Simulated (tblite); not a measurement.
# Run report: C$_{6}$H$_{11}$F$_{2}$NSi, geometry relaxation

The run: geometry relaxation of C$_{6}$H$_{11}$F$_{2}$NSi. Method and program: GFN2-xTB geometry optimisation, gas phase (tblite 0.8.0).

It belongs to a series of runs on one base structure; here: H on C replaced by CHF2.

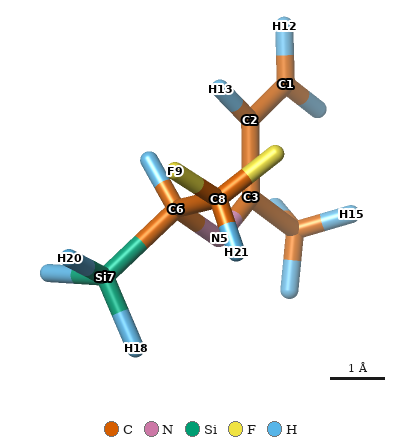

Fig. 1: The starting structure (stick view, seen at a tilt; atoms are numbered from 1 in the order of the input). Bond lengths as drawn: C–C 1.31 to 1.51 Å, C–F 1.36 to 1.38 Å, C–H 1.09 to 1.13 Å, C–N 1.26 to 1.43 Å, C–Si 1.89 Å and H–Si 1.47 to 1.50 Å.

**Input file**
```
{"job": {"kind": "relax", "xc": "GFN2-xTB", "basis": "xTB"}, "charge": 0, "multiplicity": 1}
C     -2.779000     0.696500     1.006400
C     -1.489500     0.589300     0.813700
C     -0.996200    -0.413900    -0.119500
C     -2.031700    -1.222200    -0.825500
N      0.217000    -0.632600    -0.392100
C      1.250300     0.134200     0.241800
Si     2.787500    -0.962400     0.279900
C      1.631800     1.371000    -0.545300
F      2.615000     2.047700     0.108200
F      0.536500     2.189300    -0.716500
H     -3.525400     0.093700     0.492800
H     -3.135000     1.451800     1.726400
H     -0.850100     1.243500     1.401400
H     -1.562600    -2.014700    -1.465100
H     -2.646200    -0.526400    -1.426000
H     -2.662200    -1.679900    -0.010200
H      0.978400     0.345300     1.283900
H      3.006600    -1.600000    -1.022700
H      2.645500    -1.964200     1.358200
H      3.983700    -0.141500     0.640900
H      2.016600     1.012300    -1.521900
```

The first line tells a small driver script what to run in tblite; the rest is the geometry in Å.

Machine: 1 CPU thread, shared host.

Launched with:
```bash
OMP_NUM_THREADS=1 python <driver script> task.json out
```

**The program's output**
```
step      E/eV     max force
  0    -884.75287    2.189
  1    -884.90644    1.505
  2    -885.01262    0.887
  3    -885.05297    0.468
  4    -885.08178    0.264
  5    -885.09499    0.323
  6    -885.11437    0.348
  7    -885.12854    0.421
  8    -885.13857    0.258
  9    -885.14609    0.189
 10    -885.15423    0.182
 11    -885.16167    0.203
 12    -885.16716    0.144
 13    -885.17077    0.154
 14    -885.17375    0.139
 15    -885.17692    0.142
 16    -885.18019    0.154
 17    -885.18297    0.094
 18    -885.18500    0.081
 19    -885.18656    0.086
 20    -885.18808    0.131
 21    -885.18984    0.137
 22    -885.19185    0.098
 23    -885.19394    0.113
 24    -885.19593    0.103
 25    -885.19785    0.099
 26    -885.19976    0.117
 27    -885.20166    0.097
 28    -885.20349    0.118
 29    -885.20532    0.114
 30    -885.20729    0.117
 31    -885.20933    0.134
 32    -885.21114    0.100
 33    -885.21255    0.085
 34    -885.21373    0.085
 35    -885.21491    0.079
 36    -885.21610    0.093
 37    -885.21713    0.073
 38    -885.21801    0.062
 39    -885.21900    0.066
 40    -885.22029    0.077
 41    -885.22176    0.085
 42    -885.22291    0.073
 43    -885.22360    0.054
 44    -885.22413    0.058
 45    -885.22472    0.063
 46    -885.22541    0.064
 47    -885.22615    0.092
 48    -885.22690    0.069
 49    -885.22766    0.070
 50    -885.22840    0.062
 51    -885.22906    0.058
 52    -885.22953    0.066
 53    -885.23006    0.065
 54    -885.23069    0.066
 55    -885.23133    0.058
 56    -885.23188    0.064
 57    -885.23233    0.053
 58    -885.23275    0.040
 59    -885.23315    0.039
 60    -885.23352    0.047
 61    -885.23385    0.044
 62    -885.23420    0.040
 63    -885.23453    0.042
 64    -885.23486    0.044
 65    -885.23518    0.049
 66    -885.23557    0.041
 67    -885.23596    0.048
 68    -885.23632    0.043
 69    -885.23659    0.039
 70    -885.23685    0.045
 71    -885.23715    0.040
 72    -885.23751    0.050
 73    -885.23784    0.045
 74    -885.23815    0.036
 75    -885.23848    0.040
 76    -885.23885    0.035
 77    -885.23917    0.039
 78    -885.23938    0.036
 79    -885.23955    0.030
 80    -885.23976    0.038
 81    -885.24018    0.049
 82    -885.24070    0.056
 83    -885.24135    0.072
 84    -885.24203    0.080
 85    -885.24277    0.074
 86    -885.24363    0.066
 87    -885.24472    0.086
 88    -885.24619    0.092
 89    -885.24775    0.086
 90    -885.24868    0.100
 91    -885.24988    0.082
 92    -885.25084    0.061
 93    -885.25231    0.065
 94    -885.25345    0.068
 95    -885.25461    0.062
 96    -885.25538    0.061
 97    -885.25626    0.064
 98    -885.25740    0.080
 99    -885.25874    0.089
100    -885.25842    0.146
101    -885.26035    0.069
102    -885.26095    0.054
103    -885.26155    0.050
104    -885.26240    0.066
105    -885.26312    0.073
106    -885.26405    0.088
107    -885.26488    0.068
108    -885.26550    0.058
109    -885.26596    0.068
110    -885.26655    0.073
111    -885.26730    0.093
112    -885.26833    0.088
113    -885.26949    0.089
114    -885.27042    0.085
115    -885.27000    0.124
116    -885.27172    0.115
117    -885.27232    0.084
118    -885.27330    0.103
119    -885.27457    0.091
120    -885.27557    0.087
121    -885.27761    0.084
122    -885.27917    0.101
123    -885.28024    0.073
124    -885.28109    0.072
125    -885.28109    0.097
126    -885.28288    0.170
127    -885.28387    0.121
128    -885.28590    0.064
129    -885.28693    0.069
130    -885.28771    0.074
131    -885.28873    0.069
132    -885.28982    0.067
133    -885.29099    0.094
134    -885.29209    0.063
135    -885.29295    0.055
136    -885.29385    0.058
137    -885.29500    0.081
138    -885.29634    0.103
139    -885.29760    0.088
140    -885.29848    0.057
141    -885.29914    0.060
142    -885.29982    0.072
143    -885.30057    0.078
144    -885.30135    0.073
145    -885.30211    0.068
146    -885.30250    0.045
147    -885.30301    0.049
148    -885.30344    0.050
149    -885.30378    0.049
150    -885.30426    0.044
151    -885.30483    0.052
152    -885.30548    0.055
153    -885.30618    0.075
154    -885.30690    0.082
155    -885.30768    0.077
156    -885.30844    0.047
157    -885.30897    0.047
158    -885.30933    0.036
159    -885.30956    0.029
160    -885.30972    0.027
161    -885.30983    0.026
162    -885.30999    0.028
163    -885.31014    0.025
164    -885.31029    0.026
165    -885.31044    0.025
166    -885.31060    0.023
167    -885.31073    0.023
168    -885.31081    0.017
169    -885.31086    0.016
170    -885.31090    0.014
171    -885.31096    0.016
172    -885.31104    0.017
173    -885.31113    0.022
174    -885.31121    0.020
175    -885.31129    0.019
176    -885.31136    0.022
177    -885.31145    0.020
178    -885.31154    0.017
179    -885.31162    0.017
180    -885.31170    0.018
181    -885.31179    0.021
182    -885.31190    0.018
183    -885.31200    0.019
184    -885.31209    0.019
185    -885.31217    0.019
186    -885.31225    0.021
187    -885.31233    0.018
188    -885.31240    0.018
189    -885.31245    0.017
190    -885.31249    0.015
191    -885.31254    0.013
192    -885.31258    0.013
193    -885.31261    0.012
194    -885.31263    0.010
```

**Trajectory as extended XYZ (Å, eV, eV/Å), 5 of the 195 frames kept, from step=0 to step=194**
```
21
Properties=species:S:1:pos:R:3:forces:R:3 step=0 energy=-884.75287
C    -2.7790    0.6965    1.0064   -1.7750   0.9140   0.8970
C    -1.4895    0.5893    0.8137    0.4680  -0.1390   0.1680
C    -0.9962   -0.4139   -0.1195    0.1500   0.1380  -0.1540
C    -2.0317   -1.2222   -0.8255   -0.3490  -0.7530   0.2110
N     0.2170   -0.6326   -0.3921    0.5520   0.0700  -0.5550
C     1.2503    0.1342    0.2418    0.3560  -0.4000   0.6000
Si    2.7875   -0.9624    0.2799    1.2030  -0.5920   0.3920
C     1.6318    1.3710   -0.5453   -0.5560  -0.6700   0.1090
F     2.6150    2.0477    0.1082   -0.5480   0.1870  -0.3680
F     0.5365    2.1893   -0.7165    0.9330  -0.0410  -0.0200
H    -3.5254    0.0937    0.4928    0.1860   0.4620   0.3640
H    -3.1350    1.4518    1.7264   -0.0840  -0.5380  -0.5160
H    -0.8501    1.2435    1.4014    0.1310  -0.2830  -0.4070
H    -1.5626   -2.0147   -1.4651   -0.4930   0.8350   0.6370
H    -2.6462   -0.5264   -1.4260    0.2530  -0.6210   0.1470
H    -2.6622   -1.6799   -0.0102    0.4830   0.1030  -1.1450
H     0.9784    0.3453    1.2839    0.0240   0.5720  -0.1110
H     3.0066   -1.6000   -1.0227   -0.1390   0.0910   0.1020
H     2.6455   -1.9642    1.3582   -0.1150   0.1640  -0.2660
H     3.9837   -0.1415    0.6409   -0.4240  -0.2370  -0.1560
H     2.0166    1.0123   -1.5219   -0.2550   0.7380   0.0700
21
Properties=species:S:1:pos:R:3:forces:R:3 step=48 energy=-885.22690
C    -2.8778    0.7172    1.0737    0.0070   0.0110  -0.0130
C    -1.5731    0.5369    0.9021    0.0050   0.0030   0.0160
C    -0.9748   -0.3912   -0.0577   -0.0360  -0.0450   0.0130
C    -1.9031   -1.2829   -0.8283   -0.0090  -0.0140  -0.0190
N     0.2620   -0.5037   -0.3313   -0.0320  -0.0020  -0.0190
C     1.3230    0.2387    0.2852   -0.0220   0.0150  -0.0230
Si    2.7499   -1.0418    0.3347    0.0000   0.0220   0.0060
C     1.6520    1.4038   -0.6203    0.0170  -0.0120  -0.0020
F     2.7876    2.0364   -0.2267   -0.0320  -0.0110  -0.0030
F     0.6728    2.3511   -0.5796    0.0660  -0.0140   0.0120
H    -3.6205    0.1673    0.5214   -0.0020  -0.0020   0.0140
H    -3.2531    1.4449    1.7737    0.0020  -0.0060   0.0120
H    -0.8860    1.1416    1.4760    0.0060   0.0240   0.0300
H    -1.3248   -1.9400   -1.4703    0.0170   0.0250  -0.0190
H    -2.5688   -0.6741   -1.4380    0.0110  -0.0410  -0.0200
H    -2.5077   -1.8861   -0.1535    0.0180   0.0270   0.0190
H     1.0811    0.6497    1.2743    0.0090   0.0210  -0.0010
H     2.8397   -1.5895   -1.0134    0.0210  -0.0110  -0.0230
H     2.3455   -2.0629    1.2983   -0.0280  -0.0050   0.0020
H     3.9951   -0.4042    0.7600   -0.0180   0.0240  -0.0030
H     1.7721    1.1057   -1.6713    0.0000  -0.0080   0.0230
21
Properties=species:S:1:pos:R:3:forces:R:3 step=97 energy=-885.25626
C    -2.8592    0.4834    1.3095   -0.0290  -0.0100   0.0170
C    -1.5645    0.4088    1.0226   -0.0350  -0.0140   0.0100
C    -0.9966   -0.3381   -0.1000    0.0140  -0.0200  -0.0020
C    -1.9110   -1.2390   -0.8788   -0.0230   0.0120  -0.0380
N     0.2078   -0.2840   -0.5077    0.0330   0.0120   0.0070
C     1.2702    0.4254    0.1197    0.0290   0.0070   0.0200
Si    2.5483   -0.9661    0.4896   -0.0490   0.0100   0.0070
C     1.8536    1.4058   -0.8679   -0.0150  -0.0140  -0.0020
F     3.0935    1.8125   -0.4842    0.0000  -0.0030  -0.0070
F     1.1067    2.5400   -0.9322    0.0200   0.0110  -0.0370
H    -3.6163   -0.0318    0.7444    0.0050  -0.0200  -0.0150
H    -3.2144    1.0814    2.1323    0.0020   0.0040   0.0080
H    -0.8732    0.9716    1.6349    0.0090  -0.0170  -0.0160
H    -1.3368   -1.8006   -1.6090    0.0550   0.0190   0.0100
H    -2.6548   -0.6469   -1.4061   -0.0550   0.0320  -0.0080
H    -2.4270   -1.9331   -0.2182    0.0260   0.0310   0.0250
H     1.0029    0.9978    1.0181    0.0100  -0.0080   0.0050
H     3.0683   -1.4274   -0.7946   -0.0220  -0.0110   0.0290
H     1.7609   -1.9946    1.1671    0.0470  -0.0380   0.0090
H     3.6054   -0.4434    1.3530   -0.0070   0.0200  -0.0210
H     1.9272    0.9952   -1.8837   -0.0160  -0.0010   0.0000
21
Properties=species:S:1:pos:R:3:forces:R:3 step=146 energy=-885.30250
C    -2.7319    0.0457    1.5887    0.0270   0.0030  -0.0260
C    -1.5018    0.2172    1.1146   -0.0040  -0.0230   0.0020
C    -1.0320   -0.2433   -0.1935    0.0050   0.0270  -0.0100
C    -2.0055   -0.9619   -1.0810   -0.0210  -0.0110   0.0000
N     0.1359   -0.0871   -0.6743   -0.0180   0.0150  -0.0010
C     1.2238    0.5641   -0.0384   -0.0030   0.0230   0.0010
Si    2.3412   -0.7583    0.8163   -0.0020   0.0230  -0.0080
C     2.0273    1.2390   -1.1311   -0.0320  -0.0080   0.0070
F     3.3251    1.4252   -0.7623   -0.0020   0.0130   0.0140
F     1.5503    2.4802   -1.4063    0.0370  -0.0230  -0.0130
H    -3.5007   -0.4637    1.0338   -0.0030  -0.0010   0.0000
H    -3.0198    0.4149    2.5598    0.0350  -0.0100  -0.0140
H    -0.7731    0.7305    1.7277    0.0030   0.0040   0.0050
H    -1.5205   -1.1954   -2.0246   -0.0090  -0.0130   0.0320
H    -2.8750   -0.3353   -1.2720    0.0190  -0.0130   0.0010
H    -2.3389   -1.8837   -0.6079   -0.0060  -0.0020  -0.0100
H     0.9403    1.3400    0.6857   -0.0070   0.0030   0.0310
H     3.0094   -1.5109   -0.2402   -0.0080  -0.0230   0.0190
H     1.4385   -1.6071    1.5950   -0.0130   0.0090  -0.0100
H     3.2819   -0.0510    1.6818    0.0000  -0.0120  -0.0220
H     2.0164    0.6578   -2.0630    0.0030   0.0180   0.0010
21
Properties=species:S:1:pos:R:3:forces:R:3 step=194 energy=-885.31263
C    -2.6706   -0.0510    1.6232   -0.0020   0.0010   0.0010
C    -1.4634    0.1738    1.1158   -0.0060   0.0070   0.0040
C    -1.0258   -0.2222   -0.2226    0.0040   0.0020   0.0020
C    -2.0045   -0.9418   -1.1031    0.0060  -0.0020  -0.0010
N     0.1258   -0.0169   -0.7239    0.0000  -0.0020  -0.0010
C     1.2101    0.6242   -0.0701    0.0010   0.0040  -0.0050
Si    2.2427   -0.7221    0.8494   -0.0010  -0.0060   0.0000
C     2.0680    1.2516   -1.1482   -0.0010   0.0010  -0.0040
F     3.3543    1.4232   -0.7326   -0.0090   0.0020   0.0020
F     1.6326    2.4932   -1.4810    0.0070  -0.0010   0.0030
H    -3.4478   -0.5543    1.0743    0.0020  -0.0020   0.0020
H    -2.9262    0.2659    2.6208    0.0000  -0.0010  -0.0030
H    -0.7284    0.6825    1.7256   -0.0010  -0.0010   0.0000
H    -1.5229   -1.1830   -2.0456   -0.0010   0.0000  -0.0020
H    -2.8713   -0.3128   -1.2961   -0.0010  -0.0030   0.0050
H    -2.3404   -1.8598   -0.6250   -0.0020   0.0010  -0.0030
H     0.9228    1.4192    0.6319    0.0010   0.0000  -0.0030
H     2.7761   -1.6330   -0.1584   -0.0030   0.0020   0.0040
H     1.2871   -1.4082    1.7215    0.0030   0.0000  -0.0030
H     3.2900   -0.0563    1.6162    0.0020  -0.0010   0.0000
H     2.0828    0.6447   -2.0632    0.0010   0.0000   0.0000
```

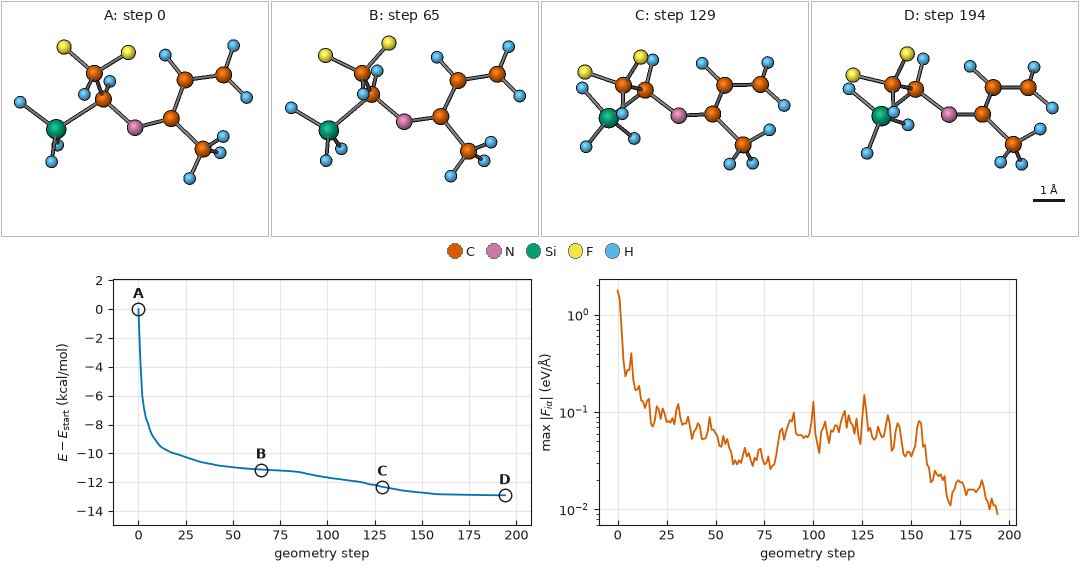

Fig. 2: Frames of the relaxation (ball-and-stick view, seen on its broad side) above the curves, on which the letters mark them (steps are counted from 0).

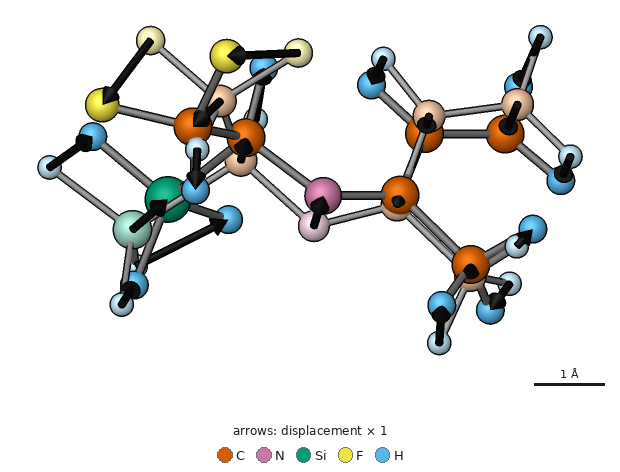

Fig. 3: Start (faint) and end (solid) with the displacements as black arrows, at true length (ball-and-stick view, seen on its broad side). The two geometries are laid on each other by the best rigid fit. The energy falls by 12.9 kcal/mol in 194 geometry steps. The largest force component goes from 1.8 to 0.009 eV/Å. The largest move after the best rigid fit is that of H19, 1.51 Å. By element the largest moves are H 1.51 Å, F 1.39 Å, C 0.97 Å, Si 0.82 Å, N 0.70 Å. Distances before and after: C6–Si7 1.889 → 1.930 Å, C4–H16 1.128 → 1.088 Å, Si7–H20 1.495 → 1.459 Å, C4–H14 1.121 → 1.086 Å. Among the angles that change: C3–C2–H13 124.2° → 116.1°, C1–C2–C3 119.0° → 125.1°, N5–C6–C8 112.8° → 107.0°. (Atoms are counted from 1 in the order of the input.)

**Summary**

| quantity | value |
| --- | --- |
| outcome | converged |
| total energy | −885.3126 eV |
| wall time | 1.6 s |
| peak memory | 0.18 GiB |

Hardware: one thread of Arm Neoverse V2. The machine was shared with other jobs.
